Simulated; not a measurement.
**RbIO3: a trial structure relaxed**

Aim: relax RbIO3 from this start, hexagonal perovskite (2H) type (P6_3/mmc, No. 194), and see where it ends.

Computed with an electronic-structure code (DFT PBEsol, scalar-relativistic, plane waves, PAW, unless a step's input says otherwise).

1 further run of the same task is left out (set aside as unsound or not needed).

## 1. Starting point

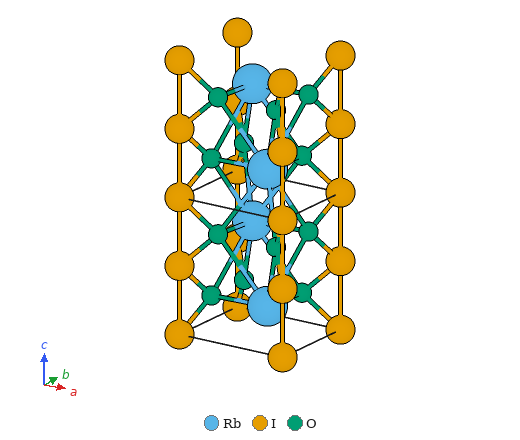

The starting structure, seen slightly off an axis (rubidium blue, iodine amber, oxygen teal). 1×1×2 cells are drawn. Atoms on the faces are drawn again on the opposite ones.

As a file:

```cif
data_structure
_symmetry_space_group_name_H-M 'P6_3/mmc'
_symmetry_Int_Tables_number 194
_cell_length_a 6.3145
_cell_length_b 6.3145
_cell_length_c 5.3948
_cell_angle_alpha 90.000
_cell_angle_beta 90.000
_cell_angle_gamma 120.000
_cell_volume 186.29
loop_
_atom_site_label
_atom_site_type_symbol
_atom_site_symmetry_multiplicity
_atom_site_Wyckoff_symbol
_atom_site_fract_x
_atom_site_fract_y
_atom_site_fract_z
_atom_site_occupancy
Rb1 Rb 2 d 0.33333 0.66667 0.75000 1
I1 I 2 a 0.00000 0.00000 0.50000 1
O1 O 6 h 0.14600 0.29200 0.25000 1
```

## 2. A first look at the start

File input.yaml:

```yaml
crystal:
  lattice:
    - [6.3144694194, 0.0, 0.0]
    - [-3.1572347097, 5.4684909286, 0.0]
    - [0.0, 0.0, 5.3947776035]
  atoms:
    - { symbol: Rb, position: [0.3333333333, 0.6666666667, 0.75] }
    - { symbol: Rb, position: [0.6666666667, 0.3333333333, 0.25] }
    - { symbol: I, position: [0.0, 0.0, 0.5] }
    - { symbol: I, position: [0.0, 0.0, 0.0] }
    - { symbol: O, position: [0.146, 0.2919999999, 0.25] }
    - { symbol: O, position: [0.854, 0.146, 0.75] }
    - { symbol: O, position: [0.854, 0.7080000001, 0.75] }
    - { symbol: O, position: [0.146, 0.854, 0.25] }
    - { symbol: O, position: [0.7080000001, 0.854, 0.25] }
    - { symbol: O, position: [0.2919999999, 0.146, 0.75] }
basis:
  ecutwfc: 420
kpoints:
  mp_grid: { grid: [3, 3, 4] }
hamiltonian:
  xc: pbesol
scf:
  occupations: { method: gaussian, width: 0.1 }
  lower_state_search: "off"
output:
  forces: true
  stress: true
  eigenvalues: true
```

The run is started by

```
> dft run input.yaml --threads 1 --pin off --max-ram 2560MiB --backend cpu --events-out ev --progress --plain --runs-dir out
```

The program printed, cut to the lines that bear on the results:

```text
[...]
SCF converged after 8 iterations
Free energy (F): -24653.519542 eV
[...]
E sigma→0 (E₀):  -24653.519542 eV
Fermi energy:    7.690128 eV
[...]
--- Forces (eV/Å), atoms counted from 1 ---
  atom   1  Rb    -0.00000000     0.00000000     0.00000000
  atom   2  Rb     0.00000000    -0.00000000     0.00000000
  atom   3  I      0.00000000    -0.00000000     0.00000000
  atom   4  I      0.00000000    -0.00000000    -0.00000000
  atom   5  O     -0.00000000     0.70665162     0.00000000
  atom   6  O     -0.61197826     0.35332581     0.00000000
  atom   7  O     -0.00000000    -0.70665162     0.00000000
  atom   8  O      0.61197826    -0.35332581     0.00000000
[...]
--- Stress (GPa, compression-positive) ---
        3.173346       0.000000       0.000000
        0.000000       3.173346       0.000000
        0.000000       0.000000      17.607006
  P = ⅓ Tr σ = 7.9846 GPa (79.846 kbar)
--- Band table (eV; the first three rows and the last of 9) ---
[...]
```

Wall time 6.3 s (1 thread of Arm Neoverse V1, shared host); peak memory 0.43 GiB.

Read-out: pressure 8.0 GPa, largest force 0.71 eV/Å, gap on this mesh 2.23 eV. Stress or forces are large, so a loose relaxation on a coarse mesh comes first.

(Continued in part 2 of 3.)
